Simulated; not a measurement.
Single-point calculation of Sr6BiZr8O24 (part 1 of 2)

System: Sr6BiZr8O24 (defect cell, 39 atoms in the cell).
Method: DFT, HSE06, PAW, plane waves (unnamed code).

Figures and captions count atoms from 1; the log counts them from 0 in places.

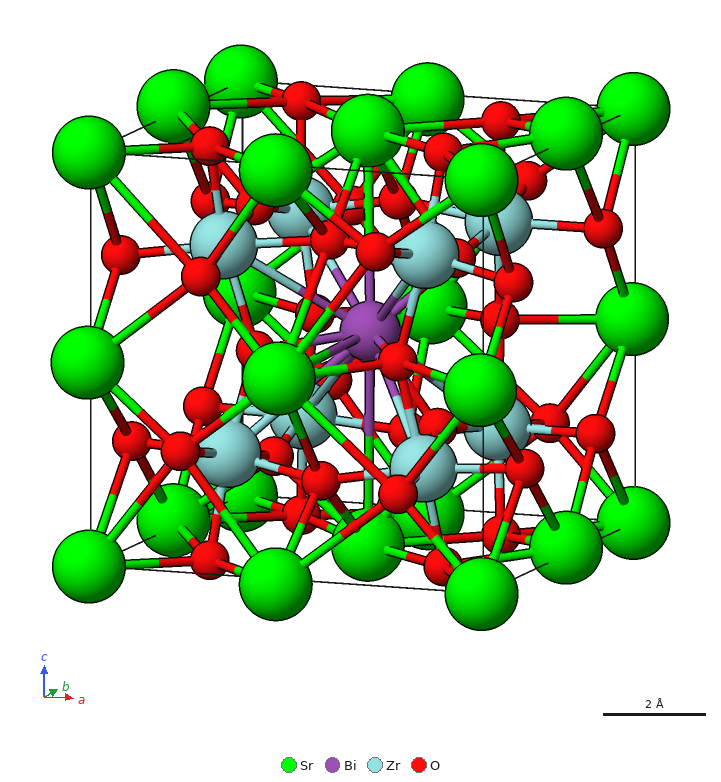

Figure 1. The input geometry (ball-and-stick view of the cell of the calculation, seen slightly off an axis).

Input:
```yaml
crystal:
  lattice:
    - [8.260000, 0.000000, 0.000000]
    - [0.000000, 8.260000, 0.000000]
    - [0.000000, 0.000000, 8.260000]
  atoms:
    - { symbol: Sr, position: [0.000731, 0.987171, 0.000579] }
    - { symbol: Sr, position: [0.000198, 0.979055, 0.494332] }
    - { symbol: Sr, position: [0.013921, 0.509620, 0.023838] }
    - { symbol: Sr, position: [0.473551, 0.994586, 0.987785] }
    - { symbol: Sr, position: [0.481703, 0.993700, 0.485563] }
    - { symbol: Sr, position: [0.512447, 0.500389, 0.999116] }
    - { symbol: Bi, position: [0.538202, 0.450054, 0.525063], spin: 1 }
    - { symbol: Zr, position: [0.250500, 0.251873, 0.243980] }
    - { symbol: Zr, position: [0.241896, 0.251724, 0.747788] }
    - { symbol: Zr, position: [0.253377, 0.743356, 0.253356] }
    - { symbol: Zr, position: [0.248231, 0.741679, 0.748797] }
    - { symbol: Zr, position: [0.752271, 0.247944, 0.242960] }
    - { symbol: Zr, position: [0.758087, 0.243379, 0.759791] }
    - { symbol: Zr, position: [0.746243, 0.750341, 0.256700] }
    - { symbol: Zr, position: [0.748327, 0.753317, 0.752112] }
    - { symbol: O, position: [0.224358, 0.204275, 0.993541] }
    - { symbol: O, position: [0.313988, 0.275082, 0.493856] }
    - { symbol: O, position: [0.229827, 0.792124, 0.002099] }
    - { symbol: O, position: [0.286500, 0.735565, 0.501624] }
    - { symbol: O, position: [0.778862, 0.308673, 0.997451] }
    - { symbol: O, position: [0.692721, 0.230780, 0.499900] }
    - { symbol: O, position: [0.773101, 0.702778, 0.005016] }
    - { symbol: O, position: [0.731006, 0.805542, 0.504895] }
    - { symbol: O, position: [0.999669, 0.272490, 0.254550] }
    - { symbol: O, position: [0.997190, 0.206038, 0.715297] }
    - { symbol: O, position: [0.999850, 0.739154, 0.258730] }
    - { symbol: O, position: [0.998550, 0.792647, 0.744758] }
    - { symbol: O, position: [0.501243, 0.220308, 0.200893] }
    - { symbol: O, position: [0.499373, 0.283121, 0.772329] }
    - { symbol: O, position: [0.500670, 0.793252, 0.222386] }
    - { symbol: O, position: [0.498525, 0.737460, 0.790827] }
    - { symbol: O, position: [0.227694, 0.002824, 0.291460] }
    - { symbol: O, position: [0.279497, 0.002752, 0.716892] }
    - { symbol: O, position: [0.273476, 0.500741, 0.197166] }
    - { symbol: O, position: [0.225420, 0.498821, 0.800056] }
    - { symbol: O, position: [0.781648, 0.003811, 0.224262] }
    - { symbol: O, position: [0.723762, 0.004542, 0.805943] }
    - { symbol: O, position: [0.689927, 0.500994, 0.293581] }
    - { symbol: O, position: [0.736779, 0.501901, 0.706035] }
  symmetry: { detect: false }
kpoints:
  mp_grid: { grid: [1, 1, 1], shift: [0.25, 0.25, 0.25] }
hamiltonian:
  xc: hse06
magnetization:
  spin_polarized: true
scf:
  occupations: { method: fermi_dirac, width: 0.01 }
output:
  forces: true
  eigenvalues: true
  populations: true
  eigenstates: { kpoints: [[0.25, 0.25, 0.25]], e_range: [-6.0, 6.0], localisation: true }
```

Hardware: 8 threads of Intel Xeon @ 2.50GHz, 14 GiB of memory available, shared host.

Command:
```bash
dft run in.yaml --threads 8 --pin off --max-ram 13300MiB --runs-dir r --events-out ev --progress --plain
```

What the program printed:
```
Pseudopotentials: kind: paw
Functional definition: HSE06
  parameter a = 0.25
  parameter omega = 0.11/bohr
  exchange = pbe_x - a*pbe_x_sr(omega) + a*exact_x_sr(omega)
  correlation = pbe_c
Crystal: 39 atoms, lattice volume = 563.560 Å³
Basis set: ecut = 420 eV, 11067 PW (Γ), exchange–correlation on 120×120×120 points (8 copies of the dense FFT grid, shifted against one another)
Bands: 197, of which v1, the nominal top of the filled ones, is band 158 counted from 1 (157 counted from 0)
Symmetry: 1 space group operations
k-points: 1
Non-local potential: Sr, projectors of the file, l = 0: 3, l = 1: 2, l = 2: 2
Non-local potential: Bi, projectors of the file, l = 0: 2, l = 1: 2, l = 2: 2, l = 3: 2
Non-local potential: Zr, projectors of the file, l = 0: 3, l = 1: 2, l = 2: 2, l = 3: 2
Non-local potential: O, projectors of the file, l = 0: 2, l = 1: 2, l = 2: 1
PAW form: soft (Blöchl's): semilocal exchange-correlation on the pseudo side does not see the compensation charge
PAW frozen core: Sr, regenerated for the run's functional, and the local potential with it (the file was generated under x = pbe(κ = 0.804, μ = 0.2195149727645171), c = pbe(β = 0.06672455060314922))
PAW frozen core: Bi, regenerated for the run's functional, and the local potential with it (the file was generated under x = pbe(κ = 0.804, μ = 0.2195149727645171), c = pbe(β = 0.06672455060314922))
PAW frozen core: Zr, regenerated for the run's functional, and the local potential with it (the file was generated under x = pbe(κ = 0.804, μ = 0.2195149727645171), c = pbe(β = 0.06672455060314922))
PAW frozen core: O, regenerated for the run's functional, and the local potential with it (the file was generated under x = pbe(κ = 0.804, μ = 0.2195149727645171), c = pbe(β = 0.06672455060314922))
PAW one-centre angular grid: Sr, 110 points (default); XC on 64 Gauss nodes
PAW one-centre angular grid: Bi, 590 points (default); XC on 64 Gauss nodes
PAW one-centre angular grid: Zr, 590 points (default); XC on 64 Gauss nodes
PAW one-centre angular grid: O, 110 points (default); XC on 96 Gauss nodes
Initial density: superposition of atomic densities (chi_scale 0.1, normalization cell, long waves kept (reshape's long-wave potential 0.27 eV rms))
Starting moments: Σ|m| = 1 μB on 1 of 39 sites
Initial wavefunctions: pseudopotential atomic-orbital guess
Functional: x = pbe(κ = 0.804, μ = 0.2195149727645171), c = pbe(β = 0.06672455060314922), warm-up for x = pbe(κ = 0.804, μ = 0.2195149727645171) + 0.25 (exact − pbe) at short range (hse, ω = 0.20786987370883472 Å⁻¹), c = pbe(β = 0.06672455060314922); HSE06 as pw.x's `hse` composes it (authors' and Libxc's form: `xc: wpbeh`)
iter 1 solved again at ethr=1.07e-2 eV; its pass at ethr=1.00e-1 eV (dr2=3.38e1 eV) is discarded
SCF iter   1: F=—  HF=-80819.918835 eV  |F-HF|=—  |Δ(HF+E_count)|=         —  Δρ=3.05e-2 (↑2.70e-2 ↓3.05e-2)  dr2=3.46e1  dr2_m=4.76e-1  M=0.973 μB ∫|m|=0.980 μB  β_m=0.30  ethr=1.07e-2  ⟨swp⟩=3.5  Hψ=2027  notcnv=0
preconditioner: auto → none  [insulator: Δε(μ)=0.086 eV  Ē_g=13.164 eV  σ=0.010 eV  W_gap=0.97  n_scr=146 (ndim 8)  ℏωp=24.2 eV  f_vac=0.020  D(μ)=2.67/eV (n_scr^D=6)]
SCF iter   2: F=—  HF=-80813.357012 eV  |F-HF|=—  |Δ(HF+E_count)|=    6.56e0  Δρ=2.39e-2 (↑2.17e-2 ↓2.39e-2)  dr2=1.16e1  dr2_m=2.23e-1  M=0.077 μB ∫|m|=0.133 μB  β_m=0.30  ethr=1.07e-2  ⟨swp⟩=7.0  Hψ=1179  notcnv=0
preconditioner: auto → Kerker (q_TF=auto, 2.476 Å⁻¹)  [metal: Δε(μ)=0.003 eV  Ē_g=16.277 eV  σ=0.010 eV  W_gap=0.08  n_scr=146 (ndim 8)  ℏωp=26.5 eV  f_vac=0.026  D(μ)=49.75/eV (n_scr^D=618)]
spin=Collinear: Kerker preconditioning applied to the charge; magnetization (m = ρ↑ − ρ↓) channel mixes plain (no charge-response kernel on spin).
SCF iter   3: F=—  HF=-80812.374657 eV  |F-HF|=—  |Δ(HF+E_count)|=   9.82e-1  Δρ=1.51e-2 (↑1.38e-2 ↓1.51e-2)  dr2=4.11e0  dr2_m=1.35e-1  M=0.845 μB ∫|m|=0.853 μB  β_m=0.30  ethr=3.67e-3  ⟨swp⟩=3.5  Hψ=802  notcnv=0
SCF iter   4: F=—  HF=-80812.295554 eV  |F-HF|=—  |Δ(HF+E_count)|=   7.91e-2  Δρ=9.82e-3 (↑6.93e-3 ↓9.82e-3)  dr2=2.35e0  dr2_m=8.54e-2  M=0.563 μB ∫|m|=0.606 μB  β_m=0.30  ethr=1.30e-3  ⟨swp⟩=5.0  Hψ=1042  notcnv=0
SCF iter   5: F=—  HF=-80812.197984 eV  |F-HF|=—  |Δ(HF+E_count)|=   9.76e-2  Δρ=5.94e-3 (↑5.35e-3 ↓5.94e-3)  dr2=7.12e-1  dr2_m=4.77e-2  M=0.936 μB ∫|m|=0.964 μB  β_m=0.30  ethr=7.46e-4  ⟨swp⟩=2.5  Hψ=789  notcnv=0
SCF iter   6: F=—  HF=-80812.202949 eV  |F-HF|=—  |Δ(HF+E_count)|=   4.96e-3  Δρ=4.19e-3 (↑3.59e-3 ↓4.19e-3)  dr2=3.74e-1  dr2_m=3.02e-2  M=0.972 μB ∫|m|=1.021 μB  β_m=0.30  ethr=2.26e-4  ⟨swp⟩=9.0  Hψ=1099  notcnv=0  defer=2
SCF iter   7: F=—  HF=-80812.186304 eV  |F-HF|=—  |Δ(HF+E_count)|=   1.66e-2  Δρ=3.19e-3 (↑2.55e-3 ↓3.19e-3)  dr2=1.31e-1  dr2_m=2.56e-2  M=0.992 μB ∫|m|=1.062 μB  β_m=0.30  ethr=1.19e-4  ⟨swp⟩=7.5  Hψ=932  notcnv=0  defer=4
SCF iter   8: F=—  HF=-80812.196151 eV  |F-HF|=—  |Δ(HF+E_count)|=   9.85e-3  Δρ=1.91e-3 (↑1.91e-3 ↓1.73e-3)  dr2=7.47e-2  dr2_m=9.31e-3  M=0.997 μB ∫|m|=1.082 μB  β_m=0.30  ethr=4.16e-5  ⟨swp⟩=5.5  Hψ=902  notcnv=0  defer=5
SCF iter   9: F=—  HF=-80812.200118 eV  |F-HF|=—  |Δ(HF+E_count)|=   3.97e-3  Δρ=1.32e-3 (↑1.32e-3 ↓1.26e-3)  dr2=3.12e-2  dr2_m=6.13e-3  M=0.999 μB ∫|m|=1.100 μB  β_m=0.30  ethr=2.37e-5  ⟨swp⟩=7.5  Hψ=890  notcnv=0  defer=4
SCF iter  10: F=—  HF=-80812.201479 eV  |F-HF|=—  |Δ(HF+E_count)|=   1.36e-3  Δρ=1.04e-3 (↑9.98e-4 ↓1.04e-3)  dr2=1.42e-2  dr2_m=3.86e-3  M=0.999 μB ∫|m|=1.114 μB  β_m=0.30  ethr=9.89e-6  ⟨swp⟩=8.0  Hψ=923  notcnv=0  defer=4
SCF iter  11: F=—  HF=-80812.204555 eV  |F-HF|=—  |Δ(HF+E_count)|=   3.08e-3  Δρ=8.32e-4 (↑7.40e-4 ↓8.32e-4)  dr2=6.14e-3  dr2_m=2.47e-3  M=1.000 μB ∫|m|=1.126 μB  β_m=0.30  ethr=4.49e-6  ⟨swp⟩=8.0  Hψ=952  notcnv=0  defer=4
Mixer restart at iter 11: flushing history
spin-set hold released at iteration 11 (site moments contracting): the magnetisation degrees of freedom join the quasi-Newton model from the next iteration; the mixer history was flushed
SCF iter  12: F=—  HF=-80812.205785 eV  |F-HF|=—  |Δ(HF+E_count)|=   1.23e-3  Δρ=6.73e-4 (↑5.76e-4 ↓6.73e-4)  dr2=4.66e-3  dr2_m=1.60e-3  M=1.000 μB ∫|m|=1.134 μB  β_m=0.65  ethr=1.95e-6  ⟨swp⟩=3.0  Hψ=735  notcnv=0  defer=4
SCF iter  13: F=—  HF=-80812.208707 eV  |F-HF|=—  |Δ(HF+E_count)|=   2.92e-3  Δρ=2.15e-4 (↑2.06e-4 ↓2.15e-4)  dr2=2.27e-3  dr2_m=3.83e-5  M=1.000 μB ∫|m|=1.165 μB  β_m=0.65  ethr=1.48e-6  ⟨swp⟩=7.0  Hψ=1033  notcnv=0  defer=4
SCF iter  14: F=—  HF=-80812.209055 eV  |F-HF|=—  |Δ(HF+E_count)|=   3.48e-4  Δρ=1.94e-4 (↑9.25e-5 ↓1.94e-4)  dr2=1.64e-3  dr2_m=3.44e-5  M=1.000 μB ∫|m|=1.171 μB  β_m=0.77  ethr=7.22e-7  ⟨swp⟩=3.5  Hψ=743  notcnv=0  defer=4
SCF iter  15: F=—  HF=-80812.209307 eV  |F-HF|=—  |Δ(HF+E_count)|=   2.52e-4  Δρ=2.74e-4 (↑1.12e-4 ↓2.74e-4)  dr2=1.07e-3  dr2_m=6.40e-5  M=1.000 μB ∫|m|=1.173 μB  β_m=0.66  ethr=5.22e-7  ⟨swp⟩=6.0  Hψ=825  notcnv=0  defer=4
SCF iter  16: F=—  HF=-80812.209300 eV  |F-HF|=—  |Δ(HF+E_count)|=   6.85e-6  Δρ=8.58e-5 (↑5.69e-5 ↓8.58e-5)  dr2=3.17e-4  dr2_m=1.20e-5  M=1.000 μB ∫|m|=1.173 μB  β_m=0.83  ethr=3.39e-7  ⟨swp⟩=3.5  Hψ=742  notcnv=0  defer=1
SCF iter  17: F=—  HF=-80812.209357 eV  |F-HF|=—  |Δ(HF+E_count)|=   5.67e-5  Δρ=1.38e-4 (↑5.78e-5 ↓1.38e-4)  dr2=2.34e-4  dr2_m=2.05e-5  M=1.000 μB ∫|m|=1.172 μB  β_m=0.77  ethr=1.01e-7  ⟨swp⟩=5.0  Hψ=894  notcnv=0  defer=1
SCF iter  18: F=—  HF=-80812.209339 eV  |F-HF|=—  |Δ(HF+E_count)|=   1.81e-5  Δρ=5.39e-5 (↑2.10e-5 ↓5.39e-5)  dr2=5.64e-5  dr2_m=3.39e-6  M=1.000 μB ∫|m|=1.172 μB  β_m=0.79  ethr=7.44e-8  ⟨swp⟩=3.0  Hψ=747  notcnv=0
SCF iter  19: F=—  HF=-80812.209336 eV  |F-HF|=—  |Δ(HF+E_count)|=   3.34e-6  Δρ=1.50e-5 (↑1.36e-5 ↓1.50e-5)  dr2=1.37e-5  dr2_m=7.43e-8  M=1.000 μB ∫|m|=1.172 μB  β_m=0.87  ethr=1.79e-8  ⟨swp⟩=3.0  Hψ=761  notcnv=0
Initial density: handed on by an earlier stage of this run
Starting moments: Σ|m| = 1 μB on 1 of 39 sites; this step starts from the density that it was given
Initial wavefunctions: those handed on with the density
Functional: x = pbe(κ = 0.804, μ = 0.2195149727645171) + 0.25 (exact − pbe) at short range (hse, ω = 0.20786987370883472 Å⁻¹), c = pbe(β = 0.06672455060314922); HSE06 as pw.x's `hse` composes it (authors' and Libxc's form: `xc: wpbeh`)
Exchange kernel: α = 0.2500, screened, ω = 0.2079 Å⁻¹, Wigner–Seitz truncation, v(0) = 798.7033 eV·Å³, q-mesh 1×1×1, nearest image of the exchange supercell L = 8.26 Å, pair-density grid 40×40×40, without the augmentation charges, whose exchange is taken in its separable form (sized by the pseudopotential files, 60×60×60 at the most)
Frozen-core exchange: fock
preconditioner: auto → none  [insulator: Δε(μ)=0.702 eV  Ē_g=18.682 eV  σ=0.010 eV  W_gap=1.00  n_scr=146 (ndim 8)  ℏωp=26.5 eV  f_vac=0.041  D(μ)=0.00/eV (n_scr^D=0)]
SCF iter   7: F=—  HF=-80845.856631 eV  |F-HF|=—  |Δ(HF+E_count)|=   9.07e-5  Δρ=2.37e-4 (↑1.30e-4 ↓2.37e-4)  dr2=2.06e-4  dr2_m=1.50e-4  M=1.000 μB ∫|m|=1.338 μB  β_m=0.60  ethr=2.42e-9  ⟨swp⟩=5.0  Hψ=1648  notcnv=0
SCF iter   8: F=-80845.856612 eV  HF=-80845.856694 eV  |F-HF|=8.15e-5  |Δ(HF+E_count)|=   6.25e-5  Δρ=1.05e-4 (↑1.05e-4 ↓6.15e-5)  dr2=9.98e-5  dr2_m=1.95e-5  M=1.000 μB ∫|m|=1.339 μB  ethr=2.42e-9  ⟨swp⟩=5.0  Hψ=1484  notcnv=0
SCF 2 stopped early in 8 iterations: F = -80845.856612 eV  dr2 = 9.98e-5
  Residual-converged pass: ⟨swp⟩=3.0  Hψ=852  notcnv=0  max |occ|·‖R‖ = 6.0e-6 eV (tolerance 6.7e-6 eV)  dr2=9.99e-5  dr2_m=1.95e-5  dr2_onsite=7.34e-6  max |Δocc| = 5.6e-23
  greatest PAW one-centre occupation: 0.993 electrons in one spin orbital (limit 2), on the Zr atom at site 12 (counted from 0), in its partial waves of l = 0
hybrid outer 1: dexx = +2.855e-1 eV, tail = 3.71e-4 eV
```
